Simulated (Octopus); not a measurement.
# A workflow on P2 (diphosphorus)

Wanted: a series of 15 runs (PBE, PZ81 LDA) of P2. The setting varied is the box margin, grid spacing. 

Program for the calculation: Octopus 16.4.

12 further runs of the same task are left out: 12 set aside as unsound or not needed.

## Step 1: The system as given

P2: 2 atoms, total charge 0, spin state singlet. As SMILES, `P#P`. The bond length is the measured one.

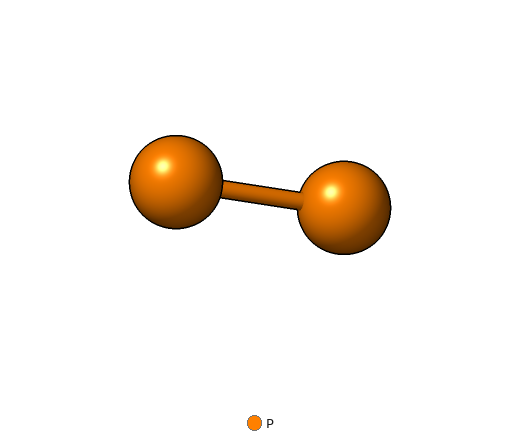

The structure, seen from a chosen angle (phosphorus orange).

## Step 2: Energy and gradient at PBE (scalar, in the pseudopotentials, hscv_pbe potentials, box margin 3.49998 angstrom, extra states 0, grid spacing 0.209978 angstrom, mix field default) (run 1)

Launch:

```bash
$ OMP_NUM_THREADS=1 octopus > gs.log
```

What it wrote:

```text
Version                : 16.4
[... 91 lines left out ...]
** Warning:
[... 35 lines left out ...]
Converged eigenvectors: 0
#  State  Eigenvalue [eV]  Occupation    Error
[... 9 lines left out ...]
Converged eigenvectors: 0
#  State  Eigenvalue [eV]  Occupation    Error
[... 70 lines left out ...]
Converged eigenvectors: 5
#  State  Eigenvalue [eV]  Occupation    Error
[... 9 lines left out ...]
Converged eigenvectors: 0
#  State  Eigenvalue [eV]  Occupation    Error
[... 6 lines left out ...]
Info: SCF converged in   24 iterations
[... 1 line left out ...]
**   Some of the states are not fully converged!
[... 1 line left out ...]
Octopus emitted 4 warnings.
```

Run time: 2.8 s. Hardware: 1 thread of Arm Neoverse V1, shared host; peak memory 0.069 GiB.

## Step 3: The distorted shape: energy and gradient at PBE (scalar, in the pseudopotentials, hscv_pbe potentials, box margin 3.5 angstrom, extra states 0, grid spacing 0.21 angstrom, mix field default) (run 2)

Launch:

```bash
$ OMP_NUM_THREADS=1 octopus > gs.log
```

What it wrote:

```text
Version                : 16.4
[... 10 lines left out ...]
** Warning:
[... 80 lines left out ...]
** Warning:
[... 13 lines left out ...]
** Warning:
[... 21 lines left out ...]
Converged eigenvectors: 0
#  State  Eigenvalue [eV]  Occupation    Error
[... 9 lines left out ...]
Converged eigenvectors: 0
#  State  Eigenvalue [eV]  Occupation    Error
[... 71 lines left out ...]
Converged eigenvectors: 5
#  State  Eigenvalue [eV]  Occupation    Error
[... 10 lines left out ...]
Converged eigenvectors: 5
#  State  Eigenvalue [eV]  Occupation    Error
[... 6 lines left out ...]
Info: SCF converged in   41 iterations
[... 1 line left out ...]
Octopus emitted 3 warnings.
```

Run time: 4.8 s. Hardware: 1 thread of Arm Neoverse V1, shared host; peak memory 0.069 GiB.

Runs 3 to 9 aren't shown in full; the table further down has their settings and results.

## Step 4: The distorted shape: energy and forces at PBE (scalar, in the pseudopotentials, hscv_pbe potentials, box margin 7 angstrom, extra states 0, grid spacing 0.21 angstrom, mix field default) (run 10)

Launch:

```bash
$ OMP_NUM_THREADS=1 octopus > gs.log
```

What it wrote:

```text
Version                : 16.4
[... 91 lines left out ...]
** Warning:
[... 35 lines left out ...]
Converged eigenvectors: 0
#  State  Eigenvalue [eV]  Occupation    Error
[... 9 lines left out ...]
Converged eigenvectors: 0
#  State  Eigenvalue [eV]  Occupation    Error
[... 71 lines left out ...]
Converged eigenvectors: 2
#  State  Eigenvalue [eV]  Occupation    Error
[... 9 lines left out ...]
Converged eigenvectors: 2
#  State  Eigenvalue [eV]  Occupation    Error
[... 6 lines left out ...]
Info: SCF converged in   34 iterations
[... 1 line left out ...]
**   Some of the states are not fully converged!
[... 1 line left out ...]
Octopus emitted 4 warnings.
```

Wall time 25 s (1 thread of Arm Neoverse V1, shared host); peak memory 0.15 GiB.

Runs 11 to 14 aren't shown in full; the table further down has their settings and results.

## Step 5: Energy and forces at PZ81 LDA (scalar, in the pseudopotentials, hscv_pbe potentials, box margin 5 angstrom, extra states 0, grid spacing 0.148 angstrom, mix field default) (run 15)

The input, geometry.xyz:

```xyz
2

P      0.000000     0.000000    -0.946700
P      0.000000     0.000000     0.946700
```

Launch:

```bash
$ OMP_NUM_THREADS=1 octopus > gs.log
```

What it wrote:

```text
Version                : 16.4
[... 50 lines left out ...]
** Warning:
[... 72 lines left out ...]
Converged eigenvectors: 0
#  State  Eigenvalue [eV]  Occupation    Error
[... 9 lines left out ...]
Converged eigenvectors: 0
#  State  Eigenvalue [eV]  Occupation    Error
[... 88 lines left out ...]
Converged eigenvectors: 2
#  State  Eigenvalue [eV]  Occupation    Error
[... 9 lines left out ...]
Converged eigenvectors: 0
#  State  Eigenvalue [eV]  Occupation    Error
[... 6 lines left out ...]
Info: SCF converged in   30 iterations
[... 1 line left out ...]
**   Some of the states are not fully converged!
[... 1 line left out ...]
Octopus emitted 4 warnings.
```

It took 26 s on 1 thread of Arm Neoverse V1, shared host; peak memory 0.16 GiB.

## Step 6: All runs side by side

```
run                                                                                                                                                       level  grid spacing  box margin       partner  energy (Eh)  dipole moment (D)  HOMO energy (eV)  largest force (eV/Å)  wall time
  1  PBE (scalar, in the pseudopotentials, hscv_pbe potentials, box margin 3.49998 angstrom, extra states 0, grid spacing 0.209978 angstrom, mix field default)      0.209978     3.49998          base   -13.122534               0.00             -6.89                 0.029      2.8 s
  2          PBE (scalar, in the pseudopotentials, hscv_pbe potentials, box margin 3.5 angstrom, extra states 0, grid spacing 0.21 angstrom, mix field default)          0.21         3.5  P1–P2 2.37 Å   -13.048443               0.00             -6.09                 6.015      4.8 s
  3            PBE (scalar, in the pseudopotentials, hscv_pbe potentials, box margin 4 angstrom, extra states 0, grid spacing 0.21 angstrom, mix field default)          0.21           4          base   -13.127606               0.00             -7.04                 0.151      4.2 s
  4            PBE (scalar, in the pseudopotentials, hscv_pbe potentials, box margin 4 angstrom, extra states 0, grid spacing 0.21 angstrom, mix field default)          0.21           4  P1–P2 2.37 Å   -13.055017               0.00             -6.27                 5.903        6 s
  5            PBE (scalar, in the pseudopotentials, hscv_pbe potentials, box margin 5 angstrom, extra states 0, grid spacing 0.21 angstrom, mix field default)          0.21           5          base   -13.129267               0.00             -7.11                 0.198      7.5 s
  6  PBE (scalar, in the pseudopotentials, hscv_pbe potentials, box margin 4.99998 angstrom, extra states 0, grid spacing 0.209978 angstrom, mix field default)      0.209978     4.99998  P1–P2 2.37 Å   -13.057249               0.00             -6.35                 5.856       13 s
  7            PBE (scalar, in the pseudopotentials, hscv_pbe potentials, box margin 6 angstrom, extra states 0, grid spacing 0.21 angstrom, mix field default)          0.21           6          base   -13.129374               0.00             -7.11                 0.202       14 s
  8            PBE (scalar, in the pseudopotentials, hscv_pbe potentials, box margin 6 angstrom, extra states 0, grid spacing 0.21 angstrom, mix field default)          0.21           6  P1–P2 2.37 Å   -13.057419               0.00             -6.36                 5.851       20 s
  9            PBE (scalar, in the pseudopotentials, hscv_pbe potentials, box margin 7 angstrom, extra states 0, grid spacing 0.21 angstrom, mix field default)          0.21           7          base   -13.129381               0.00             -7.11                 0.202       20 s
 10            PBE (scalar, in the pseudopotentials, hscv_pbe potentials, box margin 7 angstrom, extra states 0, grid spacing 0.21 angstrom, mix field default)          0.21           7  P1–P2 2.37 Å   -13.057431               0.00             -6.36                 5.851       25 s
 11      PZ81 LDA (scalar, in the pseudopotentials, hscv_pbe potentials, box margin 5 angstrom, extra states 0, grid spacing 0.247 angstrom, mix field default)         0.247           5          base   -13.089873               0.00             -7.20                 0.231      4.5 s
 12      PZ81 LDA (scalar, in the pseudopotentials, hscv_pbe potentials, box margin 5 angstrom, extra states 0, grid spacing 0.218 angstrom, mix field default)         0.218           5          base   -13.075809               0.00             -7.20                 0.315      7.5 s
 13       PZ81 LDA (scalar, in the pseudopotentials, hscv_pbe potentials, box margin 5 angstrom, extra states 0, grid spacing 0.19 angstrom, mix field default)          0.19           5          base   -13.076111               0.00             -7.20                 0.334       10 s
 14      PZ81 LDA (scalar, in the pseudopotentials, hscv_pbe potentials, box margin 5 angstrom, extra states 0, grid spacing 0.167 angstrom, mix field default)         0.167           5          base   -13.077510               0.00             -7.19                 0.344       18 s
 15      PZ81 LDA (scalar, in the pseudopotentials, hscv_pbe potentials, box margin 5 angstrom, extra states 0, grid spacing 0.148 angstrom, mix field default)         0.148           5          base   -13.078898               0.00             -7.19                 0.346       26 s
```

Convergence of the total energy of singlet P2 with the box margin, against the last point:

```
box margin  from the last (mEh)  wall time
 3.49998 Å               +6.846      2.8 s
       4 Å               +1.775      4.2 s
       5 Å               +0.113      7.5 s
       6 Å               +0.007       14 s
       7 Å               +0.000       20 s
```

Convergence of the HOMO energy of singlet P2 with the box margin, against the last point:

```
box margin  from the last (eV)  wall time
 3.49998 Å             +0.2212      2.8 s
       4 Å             +0.0735      4.2 s
       5 Å             +0.0072      7.5 s
       6 Å             +0.0006       14 s
       7 Å             +0.0000       20 s
```

## Step 7: Outcome

| quantity | value |
| --- | --- |
| run 15, PZ81 LDA: total energy | -13.07890 Eh |
| run 15, PZ81 LDA: dipole moment | 0.00 D |
| run 15, PZ81 LDA: HOMO energy | -7.19 eV |
| run 15, PZ81 LDA: largest force on an atom | 0.346 eV/Å |
| energy change with the P1–P2 bond stretched from 1.893 to 2.367 Å, PBE (run 3, box margin 4) | 1.975 eV |
| energy change with the P1–P2 bond stretched from 1.893 to 2.367 Å, PBE (run 7, box margin 6) | 1.958 eV |
| energy change with the P1–P2 bond stretched from 1.893 to 2.367 Å, PBE (run 9, box margin 7) | 1.958 eV |

What this shows: For the total energy of singlet P2 to stay within 5 mEh of the last point, 4 Å is the first point of the series from which all later ones do (4.2 s against 20 s). For the total energy of singlet P2 to stay within 1 mEh of the last point, 5 Å is the first point of the series from which all later ones do (7.5 s against 20 s). For the HOMO energy of singlet P2 to stay within 0.1 eV of the last point, 4 Å is the first point of the series from which all later ones do (4.2 s against 20 s). For the HOMO energy of singlet P2 to stay within 0.02 eV of the last point, 5 Å is the first point of the series from which all later ones do (7.5 s against 20 s). Totals of different functionals can't be ranked against each other. All runs together took 3 min, the longest 26 s.
